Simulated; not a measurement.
# The 3-layer silicene (AB) between two gates

How do the bands of the 3-layer silicene (AB) follow a displacement field between two gates?

Calculated with an electronic-structure code; plane-wave DFT, PBE-D3(BJ), built-in PAW, in the first sound run; inputs show where later runs differ.

**1. The structure**

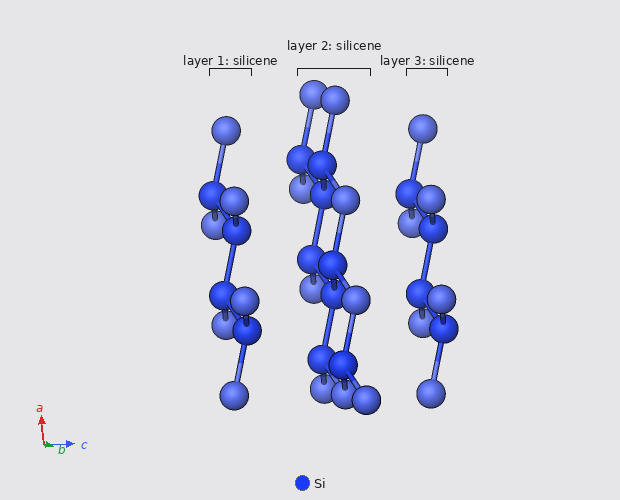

The starting structure, seen from the side, with the c axis across the page (silicon blue). 2×1×1 cells are drawn. Some periodic images of atoms are drawn too.

The cell holds 6 atoms: 6 Si. Cell: a = 3.870 Å, b = 3.870 Å, c = 45.650 Å, α = 90.0°, β = 90.0°, γ = 120.0°. Regions: layer 1: silicene, 2 atoms (2 Si); layer 2: silicene, 2 atoms (2 Si); layer 3: silicene, 2 atoms (2 Si). Vacuum lies along c.

As a file:

```cif
data_structure
_symmetry_space_group_name_H-M 'P 1'
_symmetry_Int_Tables_number 1
_cell_length_a 3.8700
_cell_length_b 3.8700
_cell_length_c 45.6500
_cell_angle_alpha 90.000
_cell_angle_beta 90.000
_cell_angle_gamma 120.000
_cell_volume 592.10
loop_
_atom_site_label
_atom_site_type_symbol
_atom_site_fract_x
_atom_site_fract_y
_atom_site_fract_z
_atom_site_occupancy
Si1 Si 0.66667 0.33333 0.41950 1
Si2 Si 0.33333 0.66667 0.42935 1
Si3 Si 0.00000 0.00000 0.49507 1
Si4 Si 0.66667 0.33333 0.50493 1
Si5 Si 0.66667 0.33333 0.57065 1
Si6 Si 0.33333 0.66667 0.58050 1
```

**2. Relaxing the slab**

The starting cell is a guess, so the in-plane lattice and the atoms are relaxed first, with the slab cut off from its images along the normal.

The input, input.yaml:

```yaml
crystal:
  lattice:
    - [3.87, 0.0, 0.0]
    - [-1.935, 3.3515183126, 0.0]
    - [0.0, 0.0, 45.6499999999]
  atoms:
    - { symbol: Si, position: [0.6666666667, 0.3333333333, 0.4194961665] }
    - { symbol: Si, position: [0.3333333333, 0.6666666667, 0.4293537788] }
    - { symbol: Si, position: [0.0, 0.0, 0.4950711939] }
    - { symbol: Si, position: [0.6666666667, 0.3333333333, 0.5049288061] }
    - { symbol: Si, position: [0.6666666667, 0.3333333333, 0.5706462212] }
    - { symbol: Si, position: [0.3333333333, 0.6666666667, 0.5805038335] }
  periodic: [true, true, false]
kpoints:
  mp_grid: { grid: [12, 12, 1] }
hamiltonian:
  xc: pbe
  dispersion: d3bj
scf:
  occupations: { method: fermi_dirac, width: 0.05 }
  convergence: { dr2_threshold: 1.0e-09 }
relax:
  f_tol: 0.004
  max_steps: 90
  cell: {}
output:
  write_potential: true
  write_density: true
  volumetric_format: npy
```

On the command line:

```sh
> dft run input.yaml --threads 4 --pin off --max-ram 6144MiB --backend cpu --events-out ev --progress --plain --runs-dir out
```

Numbers of over 12 decimals in the logs are rounded to 6 here.

Output:

```text
Warning: relax.cell: scf.convergence.dr2_threshold = 1e-9 eV is looser than the 1.99320648823e-10 eV advised for a relaxation that steers and ends on the stress (1e-10 eV for each atom of the cell: 6, times the square of relax.cell.stress_2d_tol = 0.05 N/m over 17.3 Å (the atoms' height at the walk's start and 5 Å past either face), 2.882e-2 GPa, over a crystal's default 0.05). What an SCF threshold leaves in a stress goes as its square root, and in the free energy as the threshold itself, and one threshold admits the most on a small cell: [figures from the program's tests cut] Set scf.convergence.dr2_threshold to 1.99320648823e-10 eV or tighter. [rest of the remark cut]
Engine: dft, aarch64-unknown-linux-gnu
Pseudopotentials: kind: paw
Pseudopotential: Si, paw, valence charge 4, recommended cutoff 420 eV (normal), Si.paw
Functional definition: PBE
  parameter kappa = 0.804
  parameter beta = 0.066725
  exchange = pbe_x(kappa = kappa, mu = beta*pi^2/3)
  correlation = pbe_c(beta = beta)
Crystal: 6 atoms, lattice volume = 592.098 Å³
Basis set: ecut = 420 eV, 11673 PW (Γ), exchange–correlation on 54×54×640 points (8 copies of the dense FFT grid, shifted against one another)
Bands: 18, of which v1, the nominal top of the filled ones, is band 12 counted from 1 (11 counted from 0)
Symmetry: 6 space group operations
Space group: P3m1 (ITA 156), of the structure as read, at distance tolerance 8.4e-5 Å
k-points: 19 of 144 (time reversal used)
Non-local potential: Si, projectors of the file, l = 0: 2, l = 1: 2, l = 2: 2
PAW form: soft (Blöchl's): semilocal exchange-correlation on the pseudo side does not see the compensation charge
PAW one-centre angular grid: Si, 110 points (default); XC on 64 Gauss nodes
Initial density: superposition of atomic densities (neutral atoms: chi_scale 0, normalization atom), corrected by the library's trained network
Initial wavefunctions: pseudopotential atomic-orbital guess
Functional: x = pbe(κ = 0.804, μ = 0.219515), c = pbe(β = 0.066725)
SCF iter   1: F=—  HF=-3813.274738 eV  |F-HF|=—  |Δ(HF+E_count)|=         —  Δρ=1.98e-3  dr2=2.42e-1  ethr=1.77e-3  ⟨swp⟩=15.2  Hψ=3707  notcnv=0
preconditioner: auto → LDOS  [metal: Δε(μ)=0.093 eV  Ē_g=7.175 eV  σ=0.050 eV  W_gap=0.38  n_scr=22 (ndim 8)  ℏωp=7.5 eV  f_vac=0.734  D(μ)=0.92/eV (n_scr^D=6)  β→1.0]
SCF iter   2: F=—  HF=-3813.278062 eV  |F-HF|=—  |Δ(HF+E_count)|=   3.32e-3  Δρ=1.44e-3  dr2=2.90e-1  ethr=1.01e-3  ⟨swp⟩=3.2  Hψ=632  notcnv=0  defer=11
SCF iter   3: F=—  HF=-3813.264392 eV  |F-HF|=—  |Δ(HF+E_count)|=   1.37e-2  Δρ=2.27e-4  dr2=1.78e-3  ethr=1.01e-3  ⟨swp⟩=1.7  Hψ=354  notcnv=0  defer=11
SCF iter   4: F=—  HF=-3813.265410 eV  |F-HF|=—  |Δ(HF+E_count)|=   1.02e-3  Δρ=1.90e-4  dr2=1.71e-3  ethr=7.42e-6  ⟨swp⟩=3.3  Hψ=798  notcnv=0  defer=12
SCF iter   5: F=—  HF=-3813.265172 eV  |F-HF|=—  |Δ(HF+E_count)|=   2.38e-4  Δρ=5.30e-5  dr2=7.86e-5  ethr=7.11e-6  ⟨swp⟩=2.6  Hψ=455  notcnv=0  defer=12
SCF iter   6: F=—  HF=-3813.265192 eV  |F-HF|=—  |Δ(HF+E_count)|=   1.99e-5  Δρ=3.03e-5  dr2=3.64e-5  ethr=3.28e-7  ⟨swp⟩=3.4  Hψ=717  notcnv=0  defer=12
SCF iter   7: F=—  HF=-3813.265189 eV  |F-HF|=—  |Δ(HF+E_count)|=   2.19e-6  Δρ=1.04e-5  dr2=5.87e-6  ethr=1.52e-7  ⟨swp⟩=1.8  Hψ=440  notcnv=0  defer=12
SCF iter   8: F=—  HF=-3813.265190 eV  |F-HF|=—  |Δ(HF+E_count)|=   2.80e-7  Δρ=1.29e-6  dr2=1.99e-8  ethr=2.45e-8  ⟨swp⟩=2.5  Hψ=569  notcnv=0  defer=12
SCF iter   9: F=—  HF=-3813.265214 eV  |F-HF|=—  |Δ(HF+E_count)|=   2.46e-5  Δρ=7.20e-7  dr2=8.05e-9  ethr=8.28e-11  ⟨swp⟩=3.8  Hψ=917  notcnv=0  defer=12
SCF iter  10: F=-3813.265214 eV  HF=-3813.265214 eV  |F-HF|=9.29e-10  |Δ(HF+E_count)|=   4.41e-9  Δρ=1.35e-7  dr2=7.15e-10  ethr=4.17e-12  ⟨swp⟩=9.8  Hψ=3002  notcnv=0
SCF 1 converged in 10 iterations: F = -3813.265214 eV  dr2 = 7.15e-10
  greatest PAW one-centre occupation: 0.652 electrons in one spin orbital (limit 2), on the Si atom at site 0 (counted from 0), in its partial waves of l = 0
relax step   1: F+E_penalty+E_count = -3813.26521424 eV  Δ(F+E_penalty+E_count) = +0.000e0 eV  max|allowed force component| = 6.747e-1 eV/Å  Δτ_max = 0.0000 Å  P = -1.014 N/m  Ω = 592.098 Å³  fix = [c, alpha, beta]  reactions: c -0.000 N/m  (10 SCF iters, accepted)
Crystal: 6 atoms, lattice volume = 583.480 Å³
Basis set: ecut = 420 eV, 11409 PW (Γ), exchange–correlation on 54×54×640 points (8 copies of the dense FFT grid, shifted against one another)
Initial density: handed on by an earlier stage of this run
Initial wavefunctions: those handed on with the density
iter 1 solved again at ethr=7.59e-4 eV; its pass at ethr=3.10e-3 eV (dr2=1.82e-1 eV) is discarded
SCF iter   1: F=—  HF=-3813.422699 eV  |F-HF|=—  |Δ(HF+E_count)|=         —  Δρ=3.65e-3  dr2=2.11e-1  ethr=7.59e-4  ⟨swp⟩=2.2  Hψ=3844  notcnv=0
eigensolver tolerance schedule calibrated: the retry pair's looser diagonalisation under-reported the residual by θ = 0.14 (0.23/decade); ethr = c·dr2/N_el runs at the constant in force after the calibration composes with the one it found (an armed cap, an earlier calibration), c = 1.9e-2
preconditioner: auto → LDOS  [metal: Δε(μ)=0.047 eV  Ē_g=7.261 eV  σ=0.050 eV  W_gap=0.22  n_scr=22 (ndim 8)  ℏωp=7.5 eV  f_vac=0.735  D(μ)=1.56/eV (n_scr^D=10)  β→1.0]
SCF iter   2: F=—  HF=-3813.410187 eV  |F-HF|=—  |Δ(HF+E_count)|=   1.25e-2  Δρ=1.73e-3  dr2=1.01e-1  ethr=1.71e-4  ⟨swp⟩=4.9  Hψ=1005  notcnv=0  defer=3
SCF iter   3: F=—  HF=-3813.396855 eV  |F-HF|=—  |Δ(HF+E_count)|=   1.33e-2  Δρ=3.14e-4  dr2=1.80e-3  ethr=8.16e-5  ⟨swp⟩=4.5  Hψ=974  notcnv=0  defer=4
SCF iter   4: F=—  HF=-3813.396952 eV  |F-HF|=—  |Δ(HF+E_count)|=   9.73e-5  Δρ=9.79e-5  dr2=2.51e-4  ethr=1.45e-6  ⟨swp⟩=3.4  Hψ=783  notcnv=0  defer=2
SCF iter   5: F=—  HF=-3813.396931 eV  |F-HF|=—  |Δ(HF+E_count)|=   2.14e-5  Δρ=2.08e-5  dr2=3.63e-6  ethr=2.03e-7  ⟨swp⟩=3.2  Hψ=702  notcnv=0  defer=2
SCF iter   6: F=—  HF=-3813.396984 eV  |F-HF|=—  |Δ(HF+E_count)|=   5.37e-5  Δρ=6.89e-6  dr2=3.44e-7  ethr=2.94e-9  ⟨swp⟩=3.2  Hψ=766  notcnv=0  defer=2
SCF iter   7: F=—  HF=-3813.396985 eV  |F-HF|=—  |Δ(HF+E_count)|=   8.06e-7  Δρ=1.04e-6  dr2=1.45e-8  ethr=2.78e-10  ⟨swp⟩=3.0  Hψ=709  notcnv=0  defer=2
SCF iter   8: F=—  HF=-3813.396985 eV  |F-HF|=—  |Δ(HF+E_count)|=   2.64e-8  Δρ=3.26e-7  dr2=2.00e-9  ethr=1.00e-12  ⟨swp⟩=13.1  Hψ=3010  notcnv=0
SCF iter   9: F=-3813.396985 eV  HF=-3813.396985 eV  |F-HF|=8.94e-10  |Δ(HF+E_count)|=   5.07e-9  Δρ=6.61e-8  dr2=1.09e-10  ethr=1.00e-12  ⟨swp⟩=10.1  Hψ=2311  notcnv=0
SCF 2 converged in 9 iterations: F = -3813.396985 eV  dr2 = 1.09e-10
[...]
SCF 3 converged in 9 iterations: F = -3813.533666 eV  dr2 = 9.07e-10
  greatest PAW one-centre occupation: 0.664 electrons in one spin orbital (limit 2), on the Si atom at site 5 (counted from 0), in its partial waves of l = 0
relax step   3: F+E_penalty+E_count = -3813.53366596 eV  Δ(F+E_penalty+E_count) = -1.367e-1 eV  max|allowed force component| = 8.312e-1 eV/Å  Δτ_max = 0.1948 Å  P = -0.397 N/m  Ω = 575.611 Å³  energy of the carried Pulay correction = +5.061e-4 eV  fix = [c, alpha, beta]  reactions: c -0.000 N/m  (9 SCF iters, accepted)
[...]
relax step   4: F+E_penalty+E_count = -3813.53652861 eV  Δ(F+E_penalty+E_count) = -2.863e-3 eV  max|allowed force component| = 6.522e-1 eV/Å  Δτ_max = 0.1957 Å  P = +1.158 N/m  Ω = 575.310 Å³  energy of the carried Pulay correction = +5.154e-4 eV  fix = [c, alpha, beta]  reactions: c +0.000 N/m  (9 SCF iters, accepted)
[...]
relax step   5: F+E_penalty+E_count = -3813.59621311 eV  Δ(F+E_penalty+E_count) = -5.968e-2 eV  max|allowed force component| = 1.342e-1 eV/Å  Δτ_max = 0.1088 Å  P = -0.613 N/m  Ω = 580.878 Å³  energy of the carried Pulay correction = +3.428e-4 eV  fix = [c, alpha, beta]  reactions: c -0.000 N/m  (9 SCF iters, accepted)
[...]
relax step   6: F+E_penalty+E_count = -3813.59784740 eV  Δ(F+E_penalty+E_count) = -1.634e-3 eV  max|allowed force component| = 1.063e-1 eV/Å  Δτ_max = 0.0667 Å  P = +0.661 N/m  Ω = 573.396 Å³  energy of the carried Pulay correction = +5.751e-4 eV  fix = [c, alpha, beta]  reactions: c +0.000 N/m  (8 SCF iters, accepted)
[...]
relax step   7: F+E_penalty+E_count = -3813.60192893 eV  Δ(F+E_penalty+E_count) = -4.082e-3 eV  max|allowed force component| = 4.509e-3 eV/Å  Δτ_max = 0.0284 Å  P = +0.037 N/m  Ω = 577.198 Å³  energy of the carried Pulay correction = +4.567e-4 eV  fix = [c, alpha, beta]  reactions: c +0.000 N/m  (8 SCF iters, accepted)
[...]
relax step   8: F+E_penalty+E_count = -3813.60193241 eV  Δ(F+E_penalty+E_count) = -3.483e-6 eV  max|allowed force component| = 4.534e-4 eV/Å  Δτ_max = 0.0016 Å  P = +0.000 N/m  Ω = 577.429 Å³  energy of the carried Pulay correction = +4.496e-4 eV  fix = [c, alpha, beta]  reactions: c +0.000 N/m  (6 SCF iters, accepted)
Initial wavefunctions: pseudopotential atomic-orbital guess (no wavefunctions were taken with the density)
iter 1 solved again at ethr=1.27e-6 eV; its pass at ethr=3.10e-3 eV (dr2=3.04e-4 eV) is discarded
SCF iter   1: F=—  HF=-3813.601564 eV  |F-HF|=—  |Δ(HF+E_count)|=         —  Δρ=6.85e-6  dr2=3.86e-8  ethr=1.27e-6  ⟨swp⟩=4.9  Hψ=5056  notcnv=0
eigensolver tolerance schedule: the retry pair's looser diagonalisation over-reported the residual by 7890.61 of it (diagonalisation noise at an unbounded share of the residual, at the tolerance the schedule requests for it); recorded, not acted on — ethr = c·dr2/N_el stays at c = 1.0e-1
SCF iter   2: F=—  HF=-3813.601580 eV  |F-HF|=—  |Δ(HF+E_count)|=   1.60e-5  Δρ=1.75e-6  dr2=1.99e-8  ethr=1.61e-10  ⟨swp⟩=5.9  Hψ=1351  notcnv=0
SCF iter   3: F=—  HF=-3813.601580 eV  |F-HF|=—  |Δ(HF+E_count)|=   3.29e-9  Δρ=6.56e-7  dr2=1.67e-9  ethr=8.31e-11  ⟨swp⟩=2.0  Hψ=573  notcnv=0
SCF iter   4: F=-3813.601580 eV  HF=-3813.601580 eV  |F-HF|=1.16e-9  |Δ(HF+E_count)|=   1.94e-9  Δρ=8.47e-8  dr2=8.09e-11  ethr=4.17e-12  ⟨swp⟩=17.6  Hψ=3535  notcnv=0
WARN: dispersion: an atom stands within reach of a switch of its C6 between two reference coordination numbers of its element: through that C6 alone, e_disp changes by 0.025 eV or more while the distances to its neighbours run over a stretch of 0.05 Å that contains this geometry (sites counted from 0 in the run's list of atoms or, in a supercell that it derives, in that cell's: here a list of 6) — site 2 (Si): coordination number 3.249 (about 3.13 to 3.37 with every neighbour 0.05 Å farther or nearer), switch near 3.404 between the references 2.941 (weight 0.76) and 3.868 (weight 0.24), e_disp changing by some 0.03 eV. [rest of the remark cut]
SCF 9 converged in 4 iterations: F = -3813.601580 eV  dr2 = 8.09e-11
relax step   9: F+E_penalty+E_count = -3813.60158039 eV  Δ(F+E_penalty+E_count) = +3.520e-4 eV  max|allowed force component| = 4.130e-4 eV/Å  Δτ_max = 0.0000 Å  P = -0.008 N/m  Ω = 577.429 Å³  fix = [c, alpha, beta]  reactions: c -0.000 N/m  stress off target by 7.55e-3 N/m on what of the cell is left free  SCF on the basis re-selected at this cell (its energy is not comparable with the rows above)  (4 SCF iters)
basis re-selected at this cell: Δ(F+E_penalty+E_count) = +3.520e-4 eV, ΔP = -0.008 N/m vs the last step (what re-selecting the basis moved, of the pressure what is left beyond the Pulay correction that the steps carried, after the strain that the cell walked since its last selection, with what the two solves' SCF thresholds leave and, on support functions, any second-order correction that the steps lacked; it is no m [...]
SCF converged after 4 iterations
Free energy (F): -3813.601580 eV
Harris-Foulkes:  -3813.601580 eV  (|F-HF|=1.16e-9)
Internal energy: -3813.579488 eV  (E = F + TS)
E sigma→0 (E₀):  -3813.590534 eV
Entropy (-TS):   -0.022093 eV (-3.682 meV/atom)
Fermi energy:    -4.715463 eV
--- Per-component energies (eV) ---
  E_band       = -229.329030
  E_kinetic    = 236.569445
  E_local      = -34538.787962  (includes V_loc(G=0)·N_el)
  E_nonlocal   = 156.536400
  E_hartree    = 17103.264835
  E_xc         = -328.267488
  E_vxc        = -276.386520  (∫ρ·V_xc dr)
  E_paw        = -3075.599888  (= ΣΔE_a)
  E_vpaw       = -13.789597  (= ΣTr[D̂ρ^β])
  E_aug_tail   = 0.000038  (compensation charges beyond the density's cutoff)
  E_ewald      = 16634.534197
  E_disp       = -1.829065  (pairwise vdW)
  E_smearing   = -0.022093  (= −TS)
  E_closure    = -0.000000  (closes the sum)
  Σ components = -3813.601580   (vs F -3813.601580, Δ=0.00e0)
--- Forces (eV/Å), atoms counted from 1 ---
  atom   1  Si     0.00000000    -0.00000000     0.00007915
  atom   2  Si    -0.00000000     0.00000000     0.00013468
  atom   3  Si     0.00000000    -0.00000000    -0.00030105
  atom   4  Si    -0.00000000     0.00000000     0.00016159
  atom   5  Si     0.00000000    -0.00000000     0.00034034
  atom   6  Si     0.00000000     0.00000000    -0.00041270
  max |Σ_I F_I| component: 2.03e-6 eV/Å
--- 2D stress c σ (N/m, compression-positive) ---
       -0.007551      -0.000000       0.000000
        0.000000      -0.007551       0.000000
        0.000000       0.000000      -0.000000
  P = ½ c Tr σ = -0.0076 N/m
--- Band table (eV; the first three rows and the last of 19) ---
  k-point 0: bands = [... 8 lower, -5.5480, -5.5019, -5.0799, -5.0799, -3.3768, -2.5747, -2.2416, -1.9724, ... 2 higher]
  k-point 1: bands = [... 8 lower, -5.7948, -5.6856, -5.2773, -5.1703, -3.2982, -2.4306, -2.0450, -1.7995, ... 2 higher]
  k-point 2: bands = [... 8 lower, -6.3453, -6.0345, -5.4420, -5.1347, -3.6035, -2.8669, -2.1865, -1.7962, ... 2 higher]
  k-point 18: bands = [... 8 lower, -8.7838, -7.2234, -5.3991, -5.1767, -4.8282, -4.4775, -1.2711, -1.1876, ... 2 higher]
  the weakly bound empty levels are not read free of the cell's end (no_gap_told)
--- Relaxed structure (8 steps of the walk, 8 accepted, 1 SCFs on fresh bases) ---
  F+E_penalty+E_count = -3813.60158039 eV   max|allowed force component| = 4.130e-4 eV/Å   (the final SCF, on the basis selected at the relaxed cell)
  cell:  # Å, volume = 577.4286 Å³
    - [3.821760, -1.7852316407692788e-18, 0]
    - [-1.910880, 3.309741, 0]
    - [0, 0, 45.6499999999]
  atoms:
    - { symbol: Si, position: [0.666667, 0.333333, 0.423934] }
    - { symbol: Si, position: [0.333333, 0.666667, 0.438062] }
    - { symbol: Si, position: [-2.3115248980862707e-17, -1.8503717076816675e-17, 0.491506] }
    - { symbol: Si, position: [0.666667, 0.333333, 0.508549] }
    - { symbol: Si, position: [0.666667, 0.333333, 0.561398] }
    - { symbol: Si, position: [0.333333, 0.666667, 0.576550] }
```

Wall time 56 s (4 threads of Arm Neoverse V1, shared host); peak memory 0.82 GiB; 3.5 min of CPU time.

Step by step:

```
step  energy less that of the first step (eV)  largest force component (eV/Å)  volume (Å³)
   1                                   0.0000                          0.6747       592.10
   2                                  -0.1318                          0.6207       583.48
   3                                  -0.2685                          0.8312       575.61
   4                                  -0.2713                          0.6522       575.31
   5                                  -0.3310                          0.1342       580.88
   6                                  -0.3326                          0.1063       573.40
   7                                  -0.3367                          0.0045       577.20
   8                                  -0.3367                          0.0005       577.43
  9*                                  -0.3364                          0.0004       577.43
```

Relaxation steps marked * repeat the geometry before them on a plane-wave basis chosen anew for their cell, so energy and pressure can jump there.

The run keeps the 6 symmetry operations that it works with, so distortions that break them were not tested.

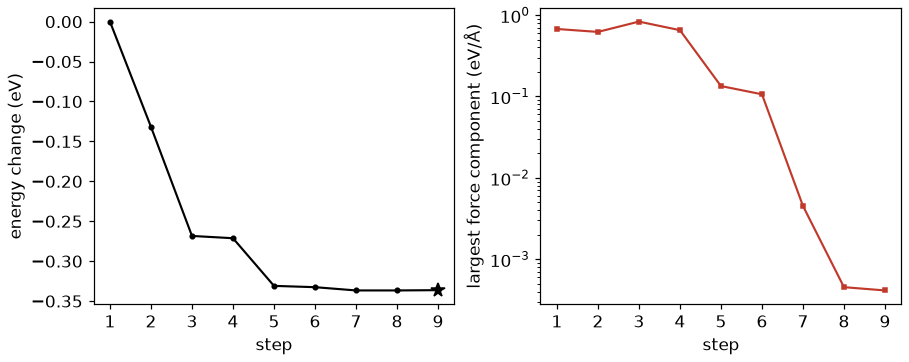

Energy and largest force along the relaxation. Stars mark steps on a basis chosen anew.

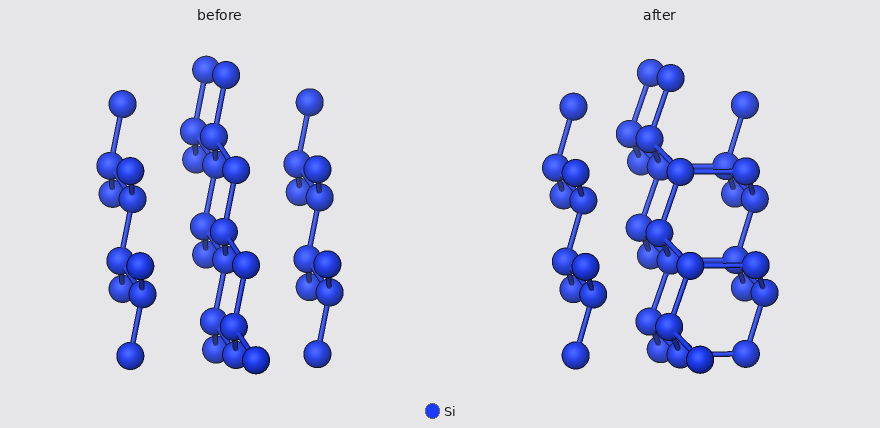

The structure before and after the relaxation, drawn at the same scale.

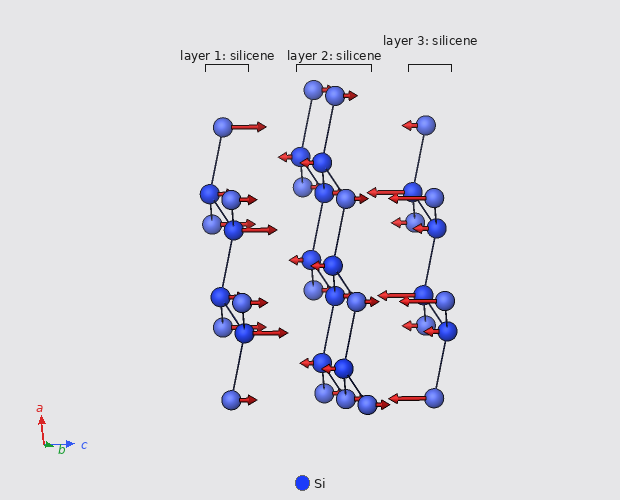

Displacements in the relaxation, exaggerated, measured against the changing cell; the longest in the cell stands for 0.42 Å. 2×1×1 cells are drawn. Some periodic images of atoms are drawn too.

```
cell as run  before  after  change
      a (Å)   3.870  3.822  -1.2 %
      b (Å)   3.870  3.822  -1.2 %
```

The atoms that moved most (Å, along periodic axes as changes of fractional coordinates times the final cell, across vacuum about the mean position):

```
atom     dx     dy      dz  length
 Si5  0.000  0.000  -0.422   0.422
 Si2  0.000  0.000   0.398   0.398
 Si1  0.000  0.000   0.203   0.203
 Si6  0.000  0.000  -0.181   0.181
 Si4  0.000  0.000   0.165   0.165
 Si3  0.000  0.000  -0.163   0.163
```

Final coordinates:

```cif
data_structure
_symmetry_space_group_name_H-M 'P 1'
_symmetry_Int_Tables_number 1
_cell_length_a 3.8218
_cell_length_b 3.8218
_cell_length_c 45.6500
_cell_angle_alpha 90.000
_cell_angle_beta 90.000
_cell_angle_gamma 120.000
_cell_volume 577.43
loop_
_atom_site_label
_atom_site_type_symbol
_atom_site_fract_x
_atom_site_fract_y
_atom_site_fract_z
_atom_site_occupancy
Si1 Si 0.66667 0.33333 0.42393 1
Si2 Si 0.33333 0.66667 0.43806 1
Si3 Si 0.00000 0.00000 0.49151 1
Si4 Si 0.66667 0.33333 0.50855 1
Si5 Si 0.66667 0.33333 0.56140 1
Si6 Si 0.33333 0.66667 0.57655 1
```

This step gave:

| Property | Result |
| --- | --- |
| energy at zero smearing | -3813.5905 eV |

The lattice constant a goes from 3.870 to 3.822 Å.

[end of part 1 of 4]

[Logs are printed without paths, hosts, clocks, repeated set-up lines and the standing remarks that a program may print on its own settings, such as how far it seeks lower states.]

[Hosts, paths, dates, database ids (printed as entryN), source tags and the programs' standing remarks are cut or masked in the printed files.]

[Maps of the electrostatic potential energy from the program leave out the sawtooth potential of an applied field or a dipole correction, so their vacuum need not be flat; planar profiles and work functions include it.]
